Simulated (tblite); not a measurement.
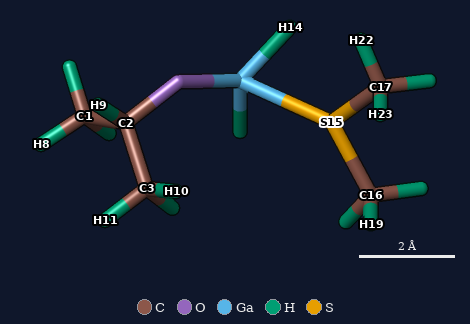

Fig. 1: The input geometry (stick view, seen at a tilt; atoms are numbered from 1 in the order of the input). Sticks mark near contacts. Bond lengths as drawn: C–C 1.49 to 1.52 Å, C–H 1.08 to 1.13 Å, C–O 1.41 Å, C–S 1.78 to 1.81 Å, Ga–H 1.57 Å, Ga–O 1.78 Å and Ga–S 2.39 Å.

## Geometry relaxation, with input and output: C5H15GaOS (part 1 of 4)

- system: C5H15GaOS, SMILES CC(C)[O][GaH2-][S+](C)C
- method: GFN2-xTB geometry optimisation, gas phase (tblite 0.8.0)

## The input
```
{"job": {"kind": "relax", "xc": "GFN2-xTB", "basis": "xTB"}, "charge": 0, "multiplicity": 1}
C     -0.792400     0.137000     1.283100
C     -0.500500    -0.617400    -0.008700
C     -0.883000     0.130000    -1.233600
O      0.864100    -0.986500    -0.055300
Ga     2.311400     0.049200    -0.071100
H     -0.510900    -0.437000     2.163300
H     -0.282500     1.118500     1.293900
H     -1.876300     0.355000     1.377100
H     -1.052100    -1.580300     0.036000
H     -0.663300    -0.446100    -2.132900
H     -1.990000     0.334600    -1.251200
H     -0.387300     1.101100    -1.294000
H      2.122400     1.611500    -0.052900
H      3.644100    -0.769800    -0.142500
S      3.172400    -0.005000    -2.301500
C      3.173300     1.240700    -3.571200
C      4.024700    -1.349400    -3.172500
H      2.685000     2.116400    -3.176600
H      2.611000     0.915800    -4.468100
H      4.212800     1.514800    -3.880500
H      5.035600    -1.050100    -3.463500
H      4.086900    -2.199800    -2.482300
H      3.471600    -1.659000    -4.043900
```

The first line tells a small driver script what to run in tblite; the rest is the geometry in Å.

Hardware: 1 CPU thread, shared host.

Command:
```bash
OMP_NUM_THREADS=1 python <driver script> task.json out
```

## Log
```
step      E/eV     max force
  0    -731.05980    2.085
  1    -731.22360    1.031
  2    -731.28205    0.942
  3    -731.35036    0.779
  4    -731.40492    0.624
  5    -731.45335    0.562
  6    -731.49578    0.467
  7    -731.54020    0.498
  8    -731.57695    0.498
  9    -731.59973    0.327
 10    -731.61064    0.238
 11    -731.61564    0.168
 12    -731.61981    0.174
 13    -731.62321    0.152
 14    -731.62527    0.142
 15    -731.62651    0.084
 16    -731.62772    0.089
 17    -731.62943    0.133
 18    -731.63176    0.195
 19    -731.63443    0.186
 20    -731.63699    0.120
 21    -731.63963    0.160
 22    -731.64341    0.206
 23    -731.64989    0.305
 24    -731.65868    0.268
 25    -731.66596    0.164
 26    -731.67279    0.133
 27    -731.67737    0.153
 28    -731.68068    0.192
 29    -731.68479    0.179
 30    -731.68947    0.181
 31    -731.69364    0.172
 32    -731.69708    0.157
 33    -731.70022    0.121
 34    -731.70383    0.173
 35    -731.70819    0.226
 36    -731.71387    0.192
 37    -731.71843    0.176
 38    -731.72190    0.146
 39    -731.72698    0.177
 40    -731.73101    0.206
 41    -731.73444    0.177
 42    -731.73735    0.144
 43    -731.74031    0.137
 44    -731.74345    0.172
 45    -731.74675    0.200
 46    -731.75003    0.172
 47    -731.75355    0.162
 48    -731.75824    0.140
 49    -731.76206    0.141
 50    -731.76614    0.153
 51    -731.76933    0.130
 52    -731.77210    0.149
 53    -731.77503    0.142
 54    -731.77846    0.113
 55    -731.78181    0.136
 56    -731.78447    0.171
 57    -731.78781    0.144
 58    -731.79179    0.143
 59    -731.79532    0.126
 60    -731.80101    0.152
 61    -731.80651    0.165
 62    -731.81255    0.211
 63    -731.81905    0.187
 64    -731.82659    0.170
 65    -731.83568    0.235
 66    -731.84463    0.303
 67    -731.85343    0.340
 68    -731.86281    0.221
 69    -731.87426    0.236
 70    -731.88516    0.233
 71    -731.90212    0.327
 72    -731.91144    0.273
 73    -731.91954    0.248
 74    -731.92829    0.235
 75    -731.93877    0.223
 76    -731.94975    0.253
 77    -731.96382    0.224
 78    -731.97502    0.194
 79    -731.98584    0.170
 80    -731.99416    0.261
 81    -731.99735    0.352
 82    -732.00626    0.165
 83    -732.01091    0.120
 84    -732.01467    0.143
 85    -732.01707    0.135
 86    -732.01903    0.083
 87    -732.02043    0.064
 88    -732.02144    0.065
 89    -732.02238    0.063
 90    -732.02336    0.068
 91    -732.02442    0.085
 92    -732.02584    0.097
 93    -732.02795    0.124
 94    -732.03104    0.124
 95    -732.03467    0.117
 96    -732.03787    0.104
 97    -732.03997    0.099
 98    -732.04168    0.102
 99    -732.04309    0.085
100    -732.04445    0.064
101    -732.04541    0.061
102    -732.04669    0.053
103    -732.04776    0.063
104    -732.04856    0.056
105    -732.04906    0.057
106    -732.04955    0.062
107    -732.05019    0.051
108    -732.05091    0.050
109    -732.05162    0.053
110    -732.05229    0.047
111    -732.05297    0.047
112    -732.05367    0.055
113    -732.05431    0.055
114    -732.05484    0.043
115    -732.05526    0.041
116    -732.05557    0.037
117    -732.05583    0.039
118    -732.05606    0.038
119    -732.05629    0.032
120    -732.05655    0.041
121    -732.05685    0.053
122    -732.05719    0.050
123    -732.05757    0.045
124    -732.05798    0.053
125    -732.05845    0.059
126    -732.05901    0.055
127    -732.05962    0.062
128    -732.06020    0.049
129    -732.06067    0.046
130    -732.06108    0.041
131    -732.06146    0.037
132    -732.06183    0.041
133    -732.06212    0.030
134    -732.06234    0.032
135    -732.06252    0.031
136    -732.06274    0.029
137    -732.06296    0.030
138    -732.06318    0.030
139    -732.06338    0.029
140    -732.06359    0.031
141    -732.06384    0.031
142    -732.06411    0.035
143    -732.06431    0.028
144    -732.06444    0.034
145    -732.06453    0.021
146    -732.06465    0.027
147    -732.06487    0.030
148    -732.06511    0.033
149    -732.06536    0.034
150    -732.06566    0.033
151    -732.06603    0.035
152    -732.06644    0.036
153    -732.06675    0.033
154    -732.06690    0.020
155    -732.06697    0.016
156    -732.06702    0.013
157    -732.06706    0.012
158    -732.06709    0.012
159    -732.06711    0.010
```

## Trajectory as extended XYZ (Å, eV, eV/Å), 36 of the 160 frames kept, from step=0 to step=159
```
23
Properties=species:S:1:pos:R:3:forces:R:3 step=0 energy=-731.05980
C    -0.7924    0.1370    1.2831   -0.8680   0.8460   0.1470
C    -0.5005   -0.6174   -0.0087    0.3960  -1.1290   1.0540
C    -0.8830    0.1300   -1.2336   -1.6460   0.8420  -0.9640
O     0.8641   -0.9865   -0.0553    0.4190   0.4100   0.0580
Ga    2.3114    0.0492   -0.0711   -0.3420  -0.4200   0.3050
H    -0.5109   -0.4370    2.1633    0.2050  -0.0270  -0.1570
H    -0.2825    1.1185    1.2939    0.0480  -0.4670  -0.0520
H    -1.8763    0.3550    1.3771    0.4610  -0.1900  -0.1590
H    -1.0521   -1.5803    0.0360   -0.0310   0.1810  -0.0910
H    -0.6633   -0.4461   -2.1329    0.1560   0.0170   0.0910
H    -1.9900    0.3346   -1.2512    0.8730  -0.2060   0.1050
H    -0.3873    1.1011   -1.2940    0.1920  -0.0900   0.0790
H     2.1224    1.6115   -0.0529    0.2880  -0.2580   0.0150
H     3.6441   -0.7698   -0.1425   -0.2680  -0.0810   1.0620
S     3.1724   -0.0050   -2.3015    0.3870   0.1150  -0.8040
C     3.1733    1.2407   -3.5712    0.4050   0.5060  -1.7530
C     4.0247   -1.3494   -3.1725    0.4360  -0.4920   0.2140
H     2.6850    2.1164   -3.1766   -0.0910   0.2060   0.2330
H     2.6110    0.9158   -4.4681    0.2930   0.0680   0.4140
H     4.2128    1.5148   -3.8805   -0.7750  -0.2960   0.3370
H     5.0356   -1.0501   -3.4635   -0.2370   0.0920   0.1500
H     4.0869   -2.1998   -2.4823   -0.0470   0.3190  -0.0750
H     3.4716   -1.6590   -4.0439   -0.2560   0.0530  -0.2080
23
Properties=species:S:1:pos:R:3:forces:R:3 step=5 energy=-731.45335
C    -0.8225    0.1502    1.2846    0.0080  -0.0340  -0.0660
C    -0.5023   -0.6355    0.0148   -0.1450  -0.0340  -0.0620
C    -0.9171    0.1387   -1.2382    0.0030   0.0020  -0.0210
O     0.8697   -0.9388   -0.0295   -0.1780  -0.1720   0.0490
Ga    2.2986    0.0116   -0.0387    0.1500   0.1490  -0.1420
H    -0.4906   -0.4249    2.1445   -0.0710  -0.0610   0.0910
H    -0.2613    1.0865    1.2795   -0.0630   0.0610  -0.0810
H    -1.8899    0.3461    1.3575    0.0380   0.0340   0.0390
H    -1.0581   -1.5891    0.0347    0.0750   0.0050   0.0170
H    -0.6518   -0.4374   -2.1243   -0.0480  -0.0220   0.0320
H    -1.9900    0.3295   -1.2391    0.0880  -0.0020   0.0030
H    -0.3709    1.0843   -1.2806   -0.0410  -0.0120   0.0910
H     2.1818    1.5557   -0.0459    0.1620   0.0170   0.0560
H     3.5899   -0.7888    0.0674    0.0010  -0.1660   0.4720
S     3.2189    0.0270   -2.3984   -0.1950  -0.0930   0.5190
C     3.1678    1.3055   -3.6768    0.0980  -0.3210   0.2070
C     4.0415   -1.3811   -3.1988   -0.0600   0.2290   0.0410
H     2.6834    2.1359   -3.1722   -0.0150   0.0610  -0.2840
H     2.6061    0.9158   -4.5148    0.0010   0.2810  -0.2050
H     4.2041    1.5175   -3.8932    0.0260   0.2880  -0.3880
H     5.0374   -1.0424   -3.4554    0.1100  -0.1930  -0.1730
H     4.0806   -2.1831   -2.4623   -0.0600   0.1400  -0.1170
H     3.4518   -1.6592   -4.0636    0.1160  -0.1590  -0.0790
23
Properties=species:S:1:pos:R:3:forces:R:3 step=9 energy=-731.59973
C    -0.8382    0.1453    1.2785   -0.0030   0.0190   0.0580
C    -0.5259   -0.6445    0.0166    0.1680  -0.0840   0.0660
C    -0.9235    0.1337   -1.2312    0.0030  -0.0180   0.0000
O     0.8497   -0.9318    0.0007    0.1820  -0.0960  -0.1170
Ga    2.3143   -0.0097   -0.0352    0.0020  -0.1620   0.1010
H    -0.4951   -0.4227    2.1425   -0.1440   0.0030   0.0210
H    -0.2606    1.0734    1.2473   -0.1450   0.0490  -0.0040
H    -1.9031    0.3502    1.3524    0.0310   0.0560   0.0940
H    -1.0561   -1.6071    0.0376   -0.0710  -0.0440  -0.0040
H    -0.6535   -0.4371   -2.1161   -0.0450  -0.0400  -0.0590
H    -1.9923    0.3304   -1.2306   -0.0010   0.0350  -0.0530
H    -0.3658    1.0709   -1.2477   -0.0410   0.0630   0.0180
H     2.2764    1.5219   -0.0263    0.0720   0.2210   0.0270
H     3.5343   -0.8445    0.3740   -0.0760  -0.0400   0.0330
S     3.2268    0.0439   -2.4024    0.0580   0.0570  -0.2760
C     3.1750    1.3082   -3.7184    0.0450   0.1270  -0.0660
C     4.0398   -1.3603   -3.2214    0.0360  -0.0350   0.0220
H     2.6852    2.1567   -3.2426    0.0220  -0.0360  -0.1570
H     2.6076    0.9760   -4.5925    0.1340  -0.0140   0.2980
H     4.1968    1.5790   -3.9911   -0.1910  -0.0820   0.0070
H     5.0566   -1.0777   -3.4875   -0.1110  -0.0250  -0.0660
H     4.0623   -2.1432   -2.4678   -0.0040  -0.0450  -0.0390
H     3.4664   -1.6868   -4.0878    0.0800   0.0910   0.0950
23
Properties=species:S:1:pos:R:3:forces:R:3 step=14 energy=-731.62527
C    -0.8409    0.1421    1.2793   -0.0200   0.0130   0.0160
C    -0.5167   -0.6561    0.0189   -0.0190   0.0110   0.0120
C    -0.9210    0.1278   -1.2276   -0.0310   0.0190  -0.0320
O     0.8604   -0.9478   -0.0095   -0.0180   0.0250  -0.0040
Ga    2.3240   -0.0183   -0.0158   -0.0160   0.0580   0.0340
H    -0.5182   -0.4211    2.1528   -0.0120   0.0190   0.0200
H    -0.2821    1.0807    1.2425   -0.0150  -0.0090   0.0330
H    -1.9039    0.3574    1.3624    0.0000  -0.0390  -0.0450
H    -1.0599   -1.6145    0.0392    0.0310  -0.0010   0.0050
H    -0.6615   -0.4395   -2.1197    0.0090   0.0040  -0.0020
H    -1.9896    0.3330   -1.2341    0.0110  -0.0300   0.0260
H    -0.3726    1.0720   -1.2385    0.0110  -0.0160  -0.0110
H     2.3140    1.5361   -0.0153    0.0450  -0.0220   0.0330
H     3.5091   -0.8680    0.4514   -0.0160  -0.0310  -0.0290
S     3.2359    0.0562   -2.4283    0.0080  -0.0050   0.1420
C     3.1807    1.3246   -3.7327    0.0120  -0.0120  -0.0390
C     4.0445   -1.3613   -3.2257   -0.0020   0.0200  -0.0220
H     2.6821    2.1734   -3.2751    0.0240   0.0220  -0.0350
H     2.6125    0.9722   -4.5864   -0.0180  -0.0540  -0.0090
H     4.1933    1.5877   -4.0190    0.0150   0.0170  -0.0160
H     5.0558   -1.0868   -3.5075    0.0230  -0.0110  -0.0090
H     4.0582   -2.1441   -2.4707    0.0130   0.0250  -0.0410
H     3.4727   -1.6818   -4.0896   -0.0340  -0.0030  -0.0270
23
Properties=species:S:1:pos:R:3:forces:R:3 step=18 energy=-731.63176
C    -0.8452    0.1414    1.2822   -0.0150  -0.0140  -0.0180
C    -0.5159   -0.6552    0.0198    0.0220   0.0120  -0.0050
C    -0.9227    0.1266   -1.2297    0.0230  -0.0260   0.0510
O     0.8610   -0.9445   -0.0158    0.0180   0.0830   0.0510
Ga    2.3226   -0.0071    0.0034   -0.0050  -0.0760  -0.0070
H    -0.5315   -0.4154    2.1637    0.0090  -0.0100  -0.0290
H    -0.2948    1.0843    1.2530    0.0130   0.0020   0.0030
H    -1.9088    0.3490    1.3534   -0.0670  -0.0130  -0.0270
H    -1.0526   -1.6166    0.0415    0.0020   0.0000   0.0020
H    -0.6625   -0.4395   -2.1223   -0.0010  -0.0070   0.0170
H    -1.9901    0.3264   -1.2291   -0.0500   0.0070  -0.0060
H    -0.3732    1.0697   -1.2409   -0.0050   0.0070  -0.0110
H     2.3384    1.5404   -0.0004    0.0260   0.0390   0.0440
H     3.4958   -0.8837    0.4539   -0.0100  -0.0100  -0.0200
S     3.2475    0.0635   -2.4101    0.1100   0.0610  -0.1490
C     3.1844    1.3240   -3.7380   -0.0070  -0.0580   0.0700
C     4.0440   -1.3551   -3.2322   -0.0190   0.0300   0.0100
H     2.6884    2.1846   -3.2964    0.0180  -0.0570  -0.0330
H     2.6102    0.9487   -4.5806    0.0520   0.0000   0.0450
H     4.1970    1.5898   -4.0298   -0.0550  -0.0580  -0.0120
H     5.0587   -1.0902   -3.5171   -0.0520   0.0230  -0.0110
H     4.0618   -2.1420   -2.4832   -0.0030  -0.0050  -0.0080
H     3.4645   -1.6749   -4.0943   -0.0030   0.0710   0.0420
23
Properties=species:S:1:pos:R:3:forces:R:3 step=23 energy=-731.64989
C    -0.8770    0.1391    1.2833   -0.0500   0.0340   0.0310
C    -0.5133   -0.6486    0.0277   -0.0150  -0.0150   0.0510
C    -0.9312    0.1190   -1.2210   -0.0640   0.0520  -0.0870
O     0.8667   -0.8946    0.0039    0.0270  -0.0390   0.0410
Ga    2.3362    0.0022    0.0468    0.1100   0.0970  -0.1200
H    -0.5685   -0.4081    2.1730   -0.0620  -0.0600  -0.0390
H    -0.3320    1.0880    1.2775   -0.1010  -0.0130  -0.0650
H    -1.9506    0.3179    1.3138    0.0610   0.0500   0.0800
H    -1.0263   -1.6233    0.0489    0.0140  -0.0040  -0.0080
H    -0.6683   -0.4450   -2.1136   -0.0210  -0.0620  -0.0010
H    -2.0033    0.3093   -1.2172    0.0560   0.0140  -0.0220
H    -0.3830    1.0625   -1.2478   -0.0530   0.0400   0.0350
H     2.4340    1.5565    0.0735   -0.0050  -0.0660   0.0380
H     3.4503   -0.9439    0.4832    0.0850  -0.0340  -0.0140
S     3.3398    0.1118   -2.3936   -0.0070  -0.0320   0.3030
C     3.1979    1.3068   -3.7514    0.0510   0.0720  -0.1620
C     4.0408   -1.3294   -3.2484    0.0460  -0.0210   0.0170
H     2.7052    2.1925   -3.3659   -0.0520  -0.0500   0.0900
H     2.6206    0.8772   -4.5615   -0.0590  -0.0200  -0.0470
H     4.1956    1.5687   -4.0842    0.0770   0.0060  -0.0790
H     5.0504   -1.0858   -3.5608    0.0480  -0.0150  -0.0660
H     4.0645   -2.1330   -2.5180   -0.0260   0.0170   0.0190
H     3.4285   -1.6156   -4.0971   -0.0600   0.0500   0.0040
23
Properties=species:S:1:pos:R:3:forces:R:3 step=27 energy=-731.67737
C    -0.9191    0.1383    1.2854    0.0030  -0.0270   0.0040
C    -0.5094   -0.6362    0.0390    0.0070   0.0190  -0.0450
C    -0.9417    0.1153   -1.2194    0.0340  -0.0280   0.0010
O     0.8811   -0.8392    0.0427   -0.0070   0.0690  -0.0680
Ga    2.3812    0.0256    0.0466   -0.0990  -0.0840  -0.0430
H    -0.6212   -0.4225    2.1675   -0.0330   0.0140   0.0680
H    -0.3956    1.0955    1.2903   -0.0380   0.0310   0.0060
H    -1.9928    0.2991    1.2940   -0.0430   0.0350   0.0740
H    -0.9927   -1.6260    0.0544    0.0380  -0.0080  -0.0170
H    -0.6820   -0.4677   -2.0998    0.0270   0.0180  -0.0500
H    -2.0128    0.2981   -1.2161   -0.0310  -0.0270   0.0120
H    -0.4137    1.0694   -1.2547    0.0110  -0.0010  -0.0160
H     2.5134    1.5721    0.1662    0.0200  -0.0770   0.0000
H     3.4425   -1.0041    0.4350    0.0910   0.0230  -0.0010
S     3.4547    0.1620   -2.3354    0.0400   0.0550  -0.1370
C     3.2225    1.2806   -3.7635   -0.0210  -0.0280   0.0340
C     4.0427   -1.2996   -3.2490   -0.0040   0.0350   0.0090
H     2.7103    2.1678   -3.4056    0.0740  -0.0070   0.0210
H     2.6274    0.7917   -4.5286   -0.0410  -0.0300   0.0530
H     4.2069    1.5256   -4.1500   -0.0330   0.0940  -0.0180
H     5.0383   -1.0751   -3.6216    0.0230  -0.1050   0.0350
H     4.0620   -2.1289   -2.5483    0.0380   0.0300  -0.0120
H     3.3752   -1.5180   -4.0783   -0.0570   0.0000   0.0890
```

The GFN2-xTB geometry optimisation behind this (23 atoms in its input) took 5.3 s on one thread of AMD EPYC 7R43. The machine was shared with other jobs.
